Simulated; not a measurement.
## PH2 (SMILES [PH2]): the electronic atomisation energy, rung by rung

PH2 has 3 atoms, charge 0, and is taken as a doublet. SMILES: `[PH2]`. The coordinates come from a GFN2-xTB relaxation.

| atom | x (Å) | y (Å) | z (Å) |
| --- | --- | --- | --- |
| P | 0.5145 | -0.3028 | 0.2527 |
| H | 0.1115 | 1.0274 | 0.1724 |
| H | -0.6260 | -0.7246 | -0.4251 |

Quantity: the electronic atomisation energy, in eV. The values are calculated. Electronic energies at fixed atoms, without zero-point motion or spin-orbit coupling.

```
                                  level                    kind  program  value (eV)  less FCI/6-31G*  CPU time (all runs)
       UHF/6-31G* (spherical functions)            Hartree–Fock  unnamed        4.42            -1.03               0.25 s
  U-revPBE/6-31G* (spherical functions)                     GGA  unnamed        6.38            +0.93                1.6 s
     UPBE0/6-31G* (spherical functions)           global hybrid  unnamed        6.43            +0.98                1.9 s
UCAM-B3LYP/6-31G* (spherical functions)  range-separated hybrid  unnamed        6.65            +1.20                2.4 s
   RPA@PBE/6-31G* (spherical functions)                     RPA  unnamed        5.71            +0.26                1.9 s
      UMP2/6-31G* (spherical functions)     perturbation theory  unnamed        5.20            -0.25               0.26 s
  UBCCD(T)/6-31G* (spherical functions)   coupled cluster or CI  unnamed        5.44            -0.01                0.8 s
                              FCI/3-21G      exact in the basis  unnamed        4.73            -0.72               0.62 s
       FCI/6-31G* (spherical functions)      exact in the basis  unnamed        5.45             0.00                5.2 s
```

FCI/6-31G* (spherical functions) is exact within its basis and frozen core, so for wave-function methods in that basis the difference is their error; functionals converge differently with the basis, so for them it is only a difference. The values span 4.42 to 6.65 eV. High-level rows in very small sets aren't better than simpler rows in larger ones. In so small a basis fixed costs decide the times, and correlated methods can beat functionals. Times are those of the runs behind each value, whatever else they computed, on shared processors: orders of magnitude only.

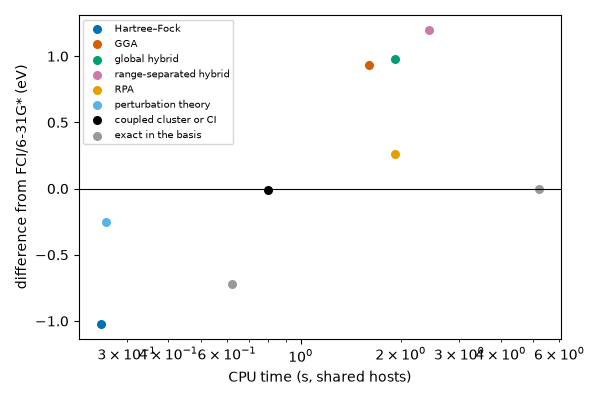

Difference from FCI/6-31G* against processor time, one point a level.

Cost: 24 timed runs behind this took 0.04 to 4.5 s of wall time each (median 0.4 s), on one thread of Arm Neoverse V1. Launch command of the longest: `dft run run.yaml --threads 1 --pin off --max-ram 2610MiB --events-out events.jsonl --progress --plain --runs-dir runs`. The hosts were shared with other jobs. The program was a development build.
